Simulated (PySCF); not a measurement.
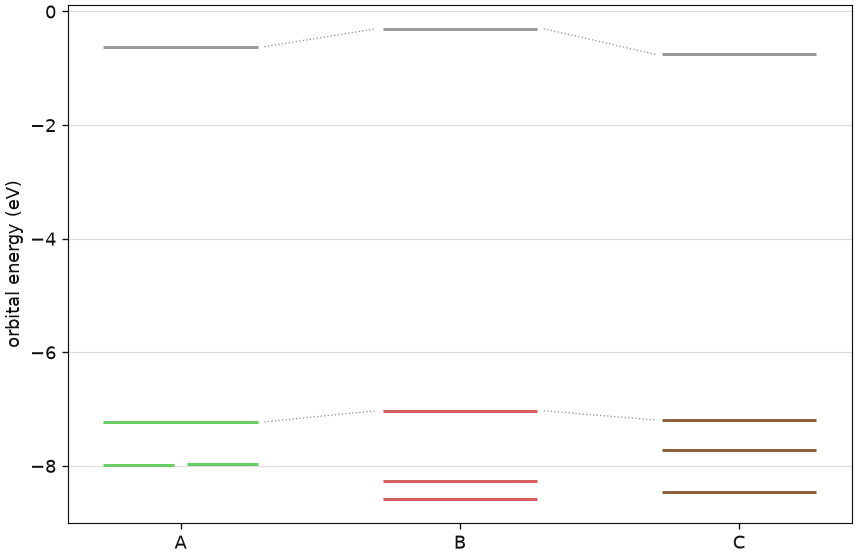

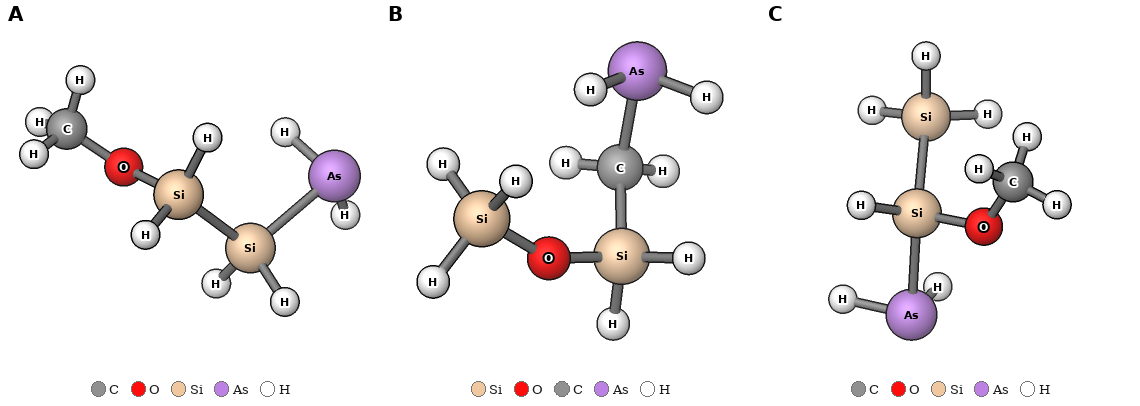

Related molecules: A is CH₉AsOSi₂, SMILES CO[SiH2][SiH2][AsH2]; B is CH₉AsOSi₂, SMILES [SiH3]O[SiH2]C[AsH2]; C is CH₉AsOSi₂, SMILES CO[Si@@H]([SiH3])[AsH2]. Frontier orbital energies, B3LYP/def2-SVPD, PySCF 2.14.0, at a GFN2-xTB geometry (no frequency check); drawn are at most three filled levels and, in grey, the LUMO with any level within 0.03 eV of it; dotted lines join the HOMOs and the LUMOs.

What does the change do to the frontier levels?

From A to B the HOMO rises by 0.19 eV and the LUMO rises by 0.32 eV, so the separation goes from 6.60 to 6.73 eV. From A to C the HOMO hardly moves and the LUMO falls by 0.13 eV, so the separation goes from 6.60 to 6.44 eV.

Limits of at least one run: one conformer of a flexible molecule; the tight-binding geometry is rougher than a DFT one and adds to the error.

Time and hardware: 3 timed runs behind this (TDDFT B3LYP/def2-SVPD; inputs of 14 atoms) needed 57 to 71 s of wall time each, on one thread of Arm Neoverse N1. The hosts were shared with other jobs, which can slow a run.
